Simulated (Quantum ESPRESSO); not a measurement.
**Relaxation of cell and atoms of CsRe**

The run: relaxation of cell and atoms of CsRe (P6/mmm, 2 atoms in the cell). Method and program: Kohn-Sham DFT of a periodic cell, BLYP, PseudoDojo 0.4.1 SR PBEsol standard, no spin polarisation (Quantum ESPRESSO 7.5).

The structure was built on a prototype by a generator; it need not be a known phase. The run did not end well.

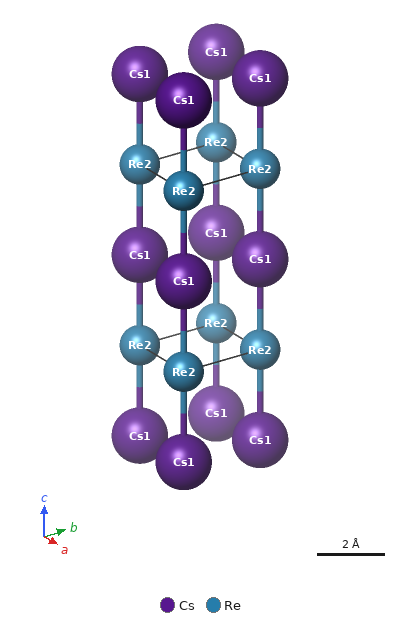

Figure 1. The structure as given in the input (ball-and-stick view of the cell of the calculation, seen slightly off an axis; bonded neighbours outside the cell are drawn too; atoms are numbered from 1 in the order of the input). An atom can appear more than once, as a periodic image.

Input file:
```python
import numpy as np
from ase.calculators.espresso import Espresso, EspressoProfile
from ase.io import read

atoms = read('POSCAR')

input_data = {
    'control': {'calculation': 'scf', 'prefix': 'pwscf', 'outdir': './tmp', 'tprnfor': True, 'tstress': True, 'disk_io': 'low'},
    'system': {'ecutwfc': 72.0, 'nbnd': 19, 'input_dft': 'blyp', 'occupations': 'smearing', 'smearing': 'fd', 'degauss': 0.00367493},
    'electrons': {'conv_thr': 4e-10, 'electron_maxstep': 120, 'mixing_beta': 0.5},
}
pseudopotentials = {'Cs': 'Cs.upf', 'Re': 'Re.upf'}
profile = EspressoProfile(command='pw.x', pseudo_dir='pseudo')
dft = Espresso(profile=profile, input_data=input_data, pseudopotentials=pseudopotentials, kpts=(6, 6, 4), koffset=(0, 0, 0))
atoms.calc = dft

from ase.optimize import FIRE
from ase.filters import FrechetCellFilter
done = FIRE(FrechetCellFilter(atoms), trajectory='opt.traj').run(fmax=0.02, steps=30)
print('converged', done)
print('cell (A)', np.round(atoms.cell.cellpar(), 5))
print(f'energy {atoms.get_potential_energy():.8f} eV')
print('forces (eV/A)')
print(np.round(atoms.get_forces(), 6))
print('stress (eV/A^3, Voigt)')
print(np.round(atoms.get_stress(), 8))
print(f'Fermi level {dft.get_fermi_level():.4f} eV')
```

File POSCAR:
```
CsRe
1.0
    3.6893539700      0.0000000000      0.0000000000
   -1.8446769800      3.1950742600      0.0000000000
    0.0000000000      0.0000000000      5.6314427200
Cs Re
1 1
Direct
    0.0000000000      0.0000000000      0.5000000000
    0.0000000000      0.0000000000      0.0000000000
```

Hardware: 1 thread of AMD EPYC (Zen 5), 16 GiB of memory available, shared host.

Launched with:
```bash
OMP_NUM_THREADS=1 python run.py
```

Log:
```
Step          Energy          fmax
FIRE:    0    -2988.723312        1.990419
FIRE:    1    -2988.831716        2.035247
FIRE:    2    -2989.056992        2.086036
FIRE:    3    -2989.386342        1.978224
FIRE:    4    -2989.732771        1.449907
FIRE:    5    -2989.918311        0.259642
FIRE:    6    -2989.791105        1.714793
FIRE:    7    -2989.805362        1.606537
FIRE:    8    -2989.830371        1.402007
FIRE:    9    -2989.860216        1.123706
FIRE:   10    -2989.888341        0.798876
FIRE:   11    -2989.909237        0.456216
FIRE:   12    -2989.919606        0.156471
FIRE:   13    -2989.919048        0.182017
FIRE:   14    -2989.919109        0.180023
FIRE:   15    -2989.919227        0.176191
FIRE:   16    -2989.919401        0.174011
FIRE:   17    -2989.919621        0.171109
FIRE:   18    -2989.919881        0.167437
FIRE:   19    -2989.920172        0.163103
FIRE:   20    -2989.920484        0.158035
FIRE:   21    -2989.920843        0.151653
FIRE:   22    -2989.921235        0.143653
FIRE:   23    -2989.921644        0.133636
FIRE:   24    -2989.922040        0.121288
FIRE:   25    -2989.922385        0.106004
FIRE:   26    -2989.922639        0.087424
FIRE:   27    -2989.922781        0.064975
FIRE:   28    -2989.922833        0.074634
FIRE:   29    -2989.922842        0.073729
FIRE:   30    -2989.922860        0.071565
converged False
cell (A) [  3.14091   3.14091   6.43153  90.       90.      120.     ]
energy -2989.92285988 eV
forces (eV/A)
[[0. 0. 0.]
 [0. 0. 0.]]
stress (eV/A^3, Voigt)
[-0.00260481 -0.00260481  0.00148007 -0.         -0.          0.        ]
Fermi level 13.0833 eV
```

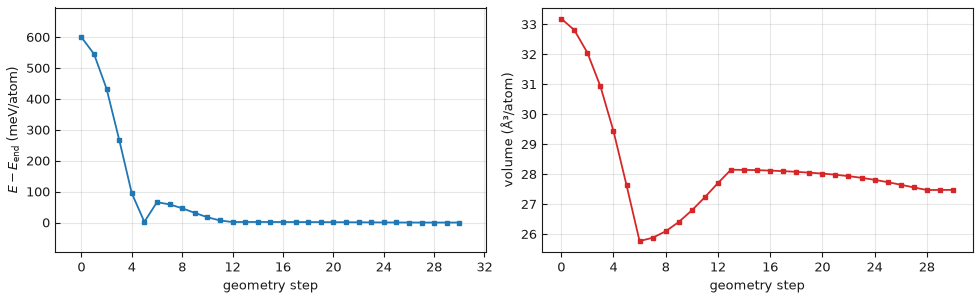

Figure 2. Progress of the relaxation, step by step (steps are counted from 0).

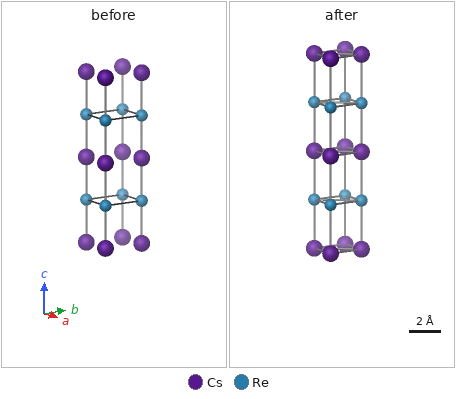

Figure 3. Before (left) and after (right) the relaxation, at one scale (ball-and-stick view of the cell of the calculation, with bonded neighbours outside it, seen at an oblique angle). The relaxation stopped without meeting its thresholds, so the last structure isn't shown to be converged. The atoms keep their places relative to the cell (all moves are under 0.005 Å). Cell: a = b 3.689 → 3.141 Å (−14.9 %), c 5.631 → 6.432 Å (+14.2 %). Volume −17.2 %. Among the contacts that change: Re2–Re2 3.689 → 3.141 Å, Cs1–Cs1 3.689 → 3.141 Å, Cs1–Re2 2.816 → 3.216 Å. The space group stays P6/mmm (No. 191). After 30 geometry steps the energy has fallen by 600 meV per atom. All forces vanish by symmetry, so only the cell relaxes. (Atoms are counted from 1 in the order of the input.)

Outcome:

| quantity | value |
| --- | --- |
| outcome | not converged |
| space group (tolerance 0.01 Å) | P6/mmm (191) |
| electrons treated | 24 |
| free energy | −2989.9231 eV |
| Fermi energy | 13.083 eV |
| gap on the k-point mesh | none (metallic) |
| pressure | 0.20 GPa |
| final volume | 54.95 Å³ |
| largest force (length of the vector) at the end | under 0.001 eV/Å |
| final cell | a = 3.141 Å, b = 3.141 Å, c = 6.432 Å, α = 90.00°, β = 90.00°, γ = 120.00° |
| wall time | 7.3 min |
| peak memory | 0.12 GiB |

The run did not converge. Its last values are not results. Further notes kept with the run: potentials made for another functional. Points of doubt noted for this run: coarse mesh; potentials made for another functional.
